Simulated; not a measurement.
# Layer-resolved density of states of honeycomb GeS bilayer, like faces together

The density of states of honeycomb GeS bilayer, like faces together, projected onto the atoms of each layer (r²SCAN-D4, 18 × 18 k-points in the plane). Symbols along the top name the layers, the dashed line is the valence edge. The brightest or darkest 1 % of values share one colour.

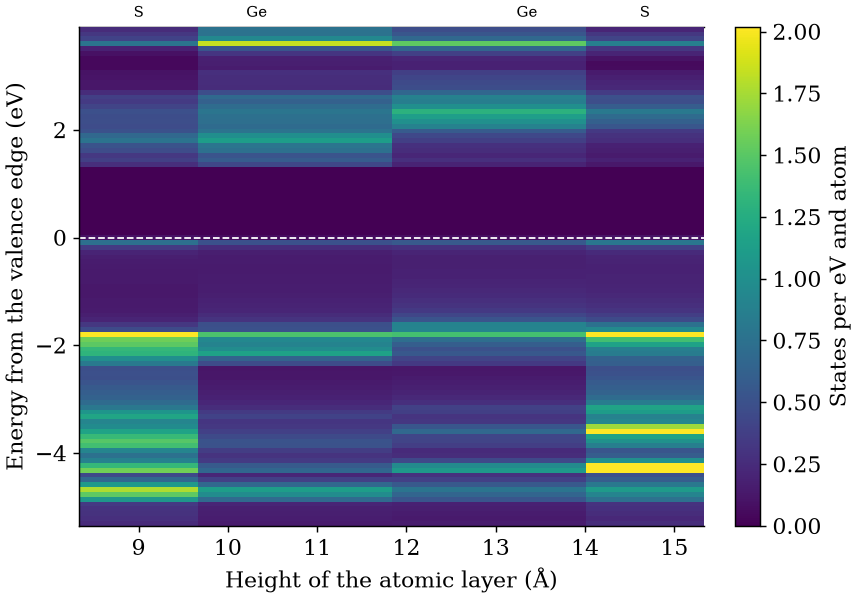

On this mesh of k-points the gap is 1.33 eV, and no layer has states in it. In the top 1 eV of the valence band the S layer at 14.7 Å has the most states per atom (0.26 per eV), in the lowest 1 eV of the conduction band the Ge layer at 10.3 Å (0.74). Only some of the empty bands were computed, so the map stops below the last of them and may lack states near its top. The sheet is a model: the run doesn't tell whether it can be made.

Cost of the run (SCF, bands and DOS, r2SCAN-D4, GeS, 4 atoms, k-mesh 18×18×1, cutoff 500 eV): 17 s of wall time on 4 threads of Intel Xeon 6975P-C (Granite Rapids), shared host.
